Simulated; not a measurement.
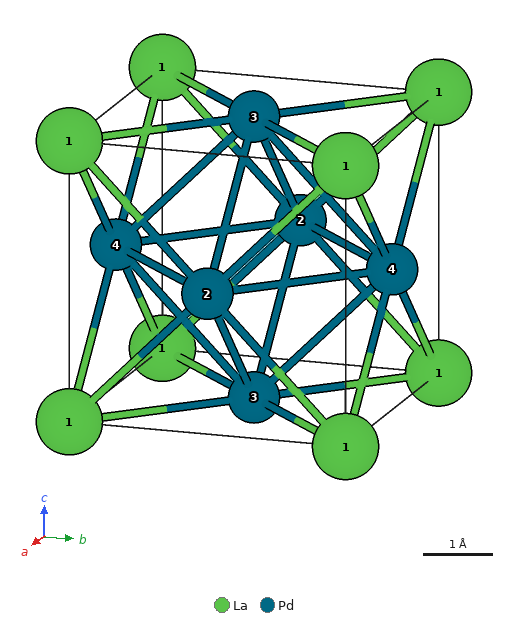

Fig. 1: The structure as given in the input (ball-and-stick view of the cell of the calculation, seen slightly off an axis; atoms are numbered from 1 in the order of the input). Near neighbours in the crystal (not all of them lie inside the picture): La has 12 Pd at 2.99 Å; Pd has 4 La at 2.99 Å and 8 Pd at 2.99 Å.

## LaPd3: single-point calculation (part 1 of 2)

System: LaPd3 (Pm-3m, 4 atoms in the cell).
Method: DFT PBE, spin-orbit coupling, plane waves, PAW.

It belongs to a series of runs on one base structure; here: spin-orbit coupling: topological invariants. Figures and captions count atoms from 1; the log counts them from 0 in places.

### Input file
```yaml
crystal:
  lattice:
    - [4.2279988746, 0.0, 0.0]
    - [0.0, 4.2279988746, 0.0]
    - [0.0, 0.0, 4.2279988746]
  atoms:
    - { symbol: La, position: [0.0, 0.0, 0.0] }
    - { symbol: Pd, position: [0.0, 0.5, 0.5] }
    - { symbol: Pd, position: [0.5, 0.5, 0.0] }
    - { symbol: Pd, position: [0.5, 0.0, 0.5] }
basis:
  ecutwfc: 420
  ecutrho_ratio: 4
kpoints:
  mp_grid: { grid: [4, 4, 4] }
hamiltonian:
  xc: pbe
scf:
  occupations: { method: gaussian, width: 0.05 }
output:
  forces: true
  stress: true
  eigenvalues: true
  populations: true
  hubbard: { sites: [{ species: La, l: f }] }
  topological_invariants: true
magnetization:
  noncollinear: true
  spin_orbit: true
```

Launched with:
```bash
dft run input.yaml --threads 8 --pin off --max-ram 15360MiB --backend cpu --events-out ev --progress --plain --runs-dir out
```

### Output
```
La: projections on atomic orbitals take those of the free atom [Kr 4d10] 4f0 5s2 5p6 5d1 6s2, of charge +0.00 (hamiltonian.pseudopotentials.projection_atoms); the dataset's partial waves leave at most 8.5e-6 of an orbital's norm unspanned inside its sphere
band count auto-derived: 98 (N_el = 65.0; filled up to band 65; 78 without output.topological_invariants, output.pair_interaction, output.eigenstates.de_dk, output.active_space.bands or, under a hybrid functional, output.transmission)
Engine: dft, x86_64-unknown-linux-gnu
Pseudopotentials: kind: paw_fr
Pseudopotential: La, paw_fr, valence charge 11, recommended cutoff 420 eV (normal), La.paw#standard-fr
Pseudopotential: Pd, paw_fr, valence charge 18, recommended cutoff 420 eV (normal), Pd.paw#standard-fr
Functional definition: PBE
  parameter kappa = 0.804
  parameter beta = 0.06672455060314922
  exchange = pbe_x(kappa = kappa, mu = beta*pi^2/3)
  correlation = pbe_c(beta = beta)
non-collinear run that drives no moment, with spin-orbit: no starting moment large enough to seed its density (crystal.atoms[].spin), no starting occupations that ask for one, no magnetisation constraint and no magnetic field, so the semilocal B_xc is pinned to zero
Crystal: 4 atoms, lattice volume = 75.580 Å³
Basis set: ecut = 420 eV, 1419 PW (Γ), exchange–correlation on 60×60×60 points (8 copies of the dense FFT grid, shifted against one another)
Bands: 98, of which v1, the nominal top of the filled ones, is band 65 counted from 1 (64 counted from 0)
Symmetry: 48 space group operations + 48 with time reversal
Magnetic group: BNS 221.93 (UNI 1595), of the structure as read, at distance tolerance 4.2e-5 Å
k-points: 10 of 64
Projection manifold: j_resolved (fully-relativistic pseudo-atomic orbitals)
Non-local potential: La, projectors of the file, l = 0: 3, l = 1: 4, l = 2: 4, l = 3: 6
Non-local potential: Pd, projectors of the file, l = 0: 2, l = 1: 4, l = 2: 4, l = 3: 2
PAW form: soft (Blöchl's): semilocal exchange-correlation on the pseudo side does not see the compensation charge
PAW one-centre angular grid: La, 590 points (default); XC on 64 Gauss nodes
PAW one-centre angular grid: Pd, 590 points (default); XC on 64 Gauss nodes
Initial density: superposition of atomic densities (chi_scale 0.1, normalization cell, long waves kept (reshape's long-wave potential 0.00 eV rms))
Initial wavefunctions: pseudopotential atomic-orbital guess
Functional: x = pbe(κ = 0.804, μ = 0.2195149727645171), c = pbe(β = 0.06672455060314922)
SCF iter   1: F=—  HF=-27221.886718 eV  |F-HF|=—  |Δ(HF+E_count)|=         —  Δρ=1.12e0  dr2=1.67e3  dr2_m=0.00e0 (ungated)  ethr=3.10e-3  |M|=0.00e0 ∫|m|=0.00e0 μB  |m|>n=0.0e0 m-floor=0.0e0 τ_xc=0.0e0  β_m=0.30  ⟨swp⟩=5.8  Hψ=2208  notcnv=0  defer=68
preconditioner: auto → Resta (q_TF=auto, 2.661 Å⁻¹)  ε∞=12.9  [insulator: Δε(μ)=0.070 eV  Ē_g=7.736 eV  σ=0.050 eV  W_gap=0.54  n_scr=26 (ndim 8)  ℏωp=26.7 eV  f_vac=0.000  D(μ)=5.39/eV (n_scr^D=56)  ε∞_Penn≈12.9]
spin=Noncollinear: Resta preconditioning applied to the charge; magnetization (m_x, m_y, m_z) channels mix plain (no charge-response kernel on spin).
SCF iter   2: F=—  HF=-27219.511508 eV  |F-HF|=—  |Δ(HF+E_count)|=    2.38e0  Δρ=3.14e-1  dr2=9.13e1  dr2_m=0.00e0 (ungated)  ethr=3.10e-3  |M|=0.00e0 ∫|m|=0.00e0 μB  |m|>n=0.0e0 m-floor=0.0e0 τ_xc=0.0e0  β_m=0.27  ⟨swp⟩=5.8  Hψ=1467  notcnv=0  defer=232
SCF iter   3: F=—  HF=-27204.058060 eV  |F-HF|=—  |Δ(HF+E_count)|=    1.55e1  Δρ=2.23e-1  dr2=4.68e1  dr2_m=0.00e0 (ungated)  ethr=3.10e-3  |M|=0.00e0 ∫|m|=0.00e0 μB  |m|>n=0.0e0 m-floor=0.0e0 τ_xc=0.0e0  β_m=0.63  ⟨swp⟩=3.2  Hψ=931  notcnv=0  defer=264
SCF iter   4: F=—  HF=-27187.484063 eV  |F-HF|=—  |Δ(HF+E_count)|=    1.66e1  Δρ=9.48e-2  dr2=9.08e0  dr2_m=0.00e0 (ungated)  ethr=3.10e-3  |M|=0.00e0 ∫|m|=0.00e0 μB  |m|>n=0.0e0 m-floor=0.0e0 τ_xc=0.0e0  β_m=0.82  ⟨swp⟩=3.6  Hψ=924  notcnv=0  defer=260
SCF iter   5: F=—  HF=-27184.592873 eV  |F-HF|=—  |Δ(HF+E_count)|=    2.89e0  Δρ=5.15e-2  dr2=3.19e0  dr2_m=0.00e0 (ungated)  ethr=3.10e-3  |M|=0.00e0 ∫|m|=0.00e0 μB  |m|>n=0.0e0 m-floor=0.0e0 τ_xc=0.0e0  β_m=0.91  ⟨swp⟩=2.1  Hψ=811  notcnv=0  defer=260
SCF iter   6: F=—  HF=-27183.950354 eV  |F-HF|=—  |Δ(HF+E_count)|=   6.43e-1  Δρ=3.69e-2  dr2=1.76e0  dr2_m=0.00e0 (ungated)  ethr=3.10e-3  |M|=0.00e0 ∫|m|=0.00e0 μB  |m|>n=0.0e0 m-floor=0.0e0 τ_xc=0.0e0  β_m=0.95  ⟨swp⟩=2.0  Hψ=534  notcnv=0  defer=260
SCF iter   7: F=—  HF=-27183.621942 eV  |F-HF|=—  |Δ(HF+E_count)|=   3.28e-1  Δρ=2.66e-2  dr2=9.03e-1  dr2_m=0.00e0 (ungated)  ethr=2.70e-3  |M|=0.00e0 ∫|m|=0.00e0 μB  |m|>n=0.0e0 m-floor=0.0e0 τ_xc=0.0e0  β_m=0.98  ⟨swp⟩=2.3  Hψ=399  notcnv=0  defer=260
SCF iter   8: F=—  HF=-27183.371567 eV  |F-HF|=—  |Δ(HF+E_count)|=   2.50e-1  Δρ=1.26e-2  dr2=2.01e-1  dr2_m=0.00e0 (ungated)  ethr=1.39e-3  |M|=0.00e0 ∫|m|=0.00e0 μB  |m|>n=0.0e0 m-floor=0.0e0 τ_xc=0.0e0  β_m=0.79  ⟨swp⟩=2.9  Hψ=616  notcnv=0  defer=264
SCF iter   9: F=—  HF=-27183.304687 eV  |F-HF|=—  |Δ(HF+E_count)|=   6.69e-2  Δρ=1.31e-3  dr2=1.70e-3  dr2_m=0.00e0 (ungated)  ethr=3.09e-4  |M|=0.00e0 ∫|m|=0.00e0 μB  |m|>n=0.0e0 m-floor=0.0e0 τ_xc=0.0e0  β_m=0.90  ⟨swp⟩=3.9  Hψ=690  notcnv=0  defer=272
SCF iter  10: F=—  HF=-27183.304060 eV  |F-HF|=—  |Δ(HF+E_count)|=   6.27e-4  Δρ=2.95e-4  dr2=1.20e-4  dr2_m=0.00e0 (ungated)  ethr=2.62e-6  |M|=0.00e0 ∫|m|=0.00e0 μB  |m|>n=0.0e0 m-floor=0.0e0 τ_xc=0.0e0  β_m=0.95  ⟨swp⟩=2.4  Hψ=737  notcnv=0  defer=274
SCF iter  11: F=—  HF=-27183.304047 eV  |F-HF|=—  |Δ(HF+E_count)|=   1.31e-5  Δρ=1.13e-4  dr2=1.30e-5  dr2_m=0.00e0 (ungated)  ethr=1.85e-7  |M|=0.00e0 ∫|m|=0.00e0 μB  |m|>n=0.0e0 m-floor=0.0e0 τ_xc=0.0e0  β_m=0.83  ⟨swp⟩=2.1  Hψ=634  notcnv=0  defer=274
SCF iter  12: F=—  HF=-27183.304032 eV  |F-HF|=—  |Δ(HF+E_count)|=   1.46e-5  Δρ=7.92e-5  dr2=8.23e-6  dr2_m=0.00e0 (ungated)  ethr=2.00e-8  |M|=0.00e0 ∫|m|=0.00e0 μB  |m|>n=0.0e0 m-floor=0.0e0 τ_xc=0.0e0  β_m=0.87  ⟨swp⟩=1.9  Hψ=592  notcnv=0  defer=274
SCF iter  13: F=—  HF=-27183.304030 eV  |F-HF|=—  |Δ(HF+E_count)|=   2.31e-6  Δρ=1.02e-5  dr2=1.33e-7  dr2_m=0.00e0 (ungated)  ethr=1.27e-8  |M|=0.00e0 ∫|m|=0.00e0 μB  |m|>n=0.0e0 m-floor=0.0e0 τ_xc=0.0e0  β_m=0.88  ⟨swp⟩=2.1  Hψ=547  notcnv=0  defer=274
SCF iter  14: F=-27183.304030 eV  HF=-27183.304030 eV  |F-HF|=6.84e-10  |Δ(HF+E_count)|=   2.87e-8  Δρ=1.41e-6  dr2=1.70e-9  dr2_m=0.00e0 (ungated)  ethr=1.54e-10  |M|=0.00e0 ∫|m|=0.00e0 μB  |m|>n=0.0e0 m-floor=0.0e0 τ_xc=0.0e0  ⟨swp⟩=11.4  Hψ=2740  notcnv=0
Converged-ψ floor refinement (derivative, response, wavefunction or occupation consumer): ⟨swp⟩=4.9  Hψ=3558  notcnv=0
SCF 1 converged in 14 iterations: F = -27183.304030 eV  dr2 = 1.70e-9
  greatest PAW one-centre occupation: 0.999 electrons in one spin orbital (limit 2), on the Pd atom at site 3 (counted from 0), in its partial waves of l = 0
```

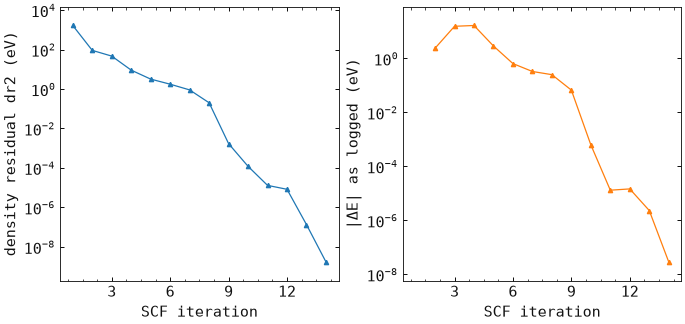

Fig. 2: Convergence of the self-consistent field: density residual dr2 and size of the energy change against the SCF iteration. The residual falls at every step.

```
SCF converged after 14 iterations
Magnetization: |M| = 0.0000 μB,  M = (+0.0000, +0.0000, +0.0000) μB
Absolute magnetization: 0.0000 μB (∫|m|)
  site 0: m = (+0.0000, +0.0000, +0.0000) μB, |m| = 0.0000 μB  (R = 1.23 Å)
  site 1: m = (+0.0000, +0.0000, +0.0000) μB, |m| = 0.0000 μB  (R = 1.23 Å)
  site 2: m = (+0.0000, +0.0000, +0.0000) μB, |m| = 0.0000 μB  (R = 1.23 Å)
  site 3: m = (+0.0000, +0.0000, +0.0000) μB, |m| = 0.0000 μB  (R = 1.23 Å)
Free energy (F): -27183.304030 eV
Harris-Foulkes:  -27183.304030 eV  (|F-HF|=6.84e-10)
Internal energy: -27183.299790 eV  (E = F + TS)
E sigma→0 (E₀):  -27183.301910 eV
Entropy (-TS):   -0.004240 eV (-1.060 meV/atom)
Fermi energy:    17.170232 eV
--- Per-component energies (eV) ---
  E_band       = -543.226068
  E_kinetic    = 1741.955882
  E_local      = -6721.632197  (includes V_loc(G=0)·N_el)
  E_nonlocal   = 744.391645
  E_hartree    = 2766.577343
  E_xc         = -647.359316
  E_vxc        = -784.961580  (∫ρ·V_xc dr)
  E_paw        = -16679.432038  (= ΣΔE_a)
  E_vpaw       = -1056.136061  (= ΣTr[D̂ρ^β])
  E_aug_tail   = 0.000714  (compensation charges beyond the density's cutoff)
  E_ewald      = -8387.801823
  E_smearing   = -0.004240  (= −TS)
  E_closure    = -0.000000  (closes the sum)
  Σ components = -27183.304030   (vs F -27183.304030, Δ=0.00e0)
--- Forces (eV/Å), atoms counted from 1 ---
  atom   1  La     0.00000000    -0.00000000    -0.00000000
  atom   2  Pd     0.00000000    -0.00000000    -0.00000000
  atom   3  Pd     0.00000000    -0.00000000     0.00000000
  atom   4  Pd     0.00000000    -0.00000000     0.00000000
  max |Σ_I F_I| component: 1.00e-28 eV/Å
--- Stress (GPa, compression-positive) ---
        0.744402       0.000000       0.000000
       -0.000000       0.744402       0.000000
        0.000000       0.000000       0.744402
  P = ⅓ Tr σ = 0.7444 GPa (7.444 kbar)
--- Band table (eV; the first three rows and the last of 10) ---
```

The PBE single point with spin-orbit coupling behind this (4 atoms in its input) took 2.7 s (wall time) on 8 threads of AMD EPYC 9R45 (Zen 5), with a peak memory of 1.1 GiB. The host was shared, so the time is rough. The program was a development build.
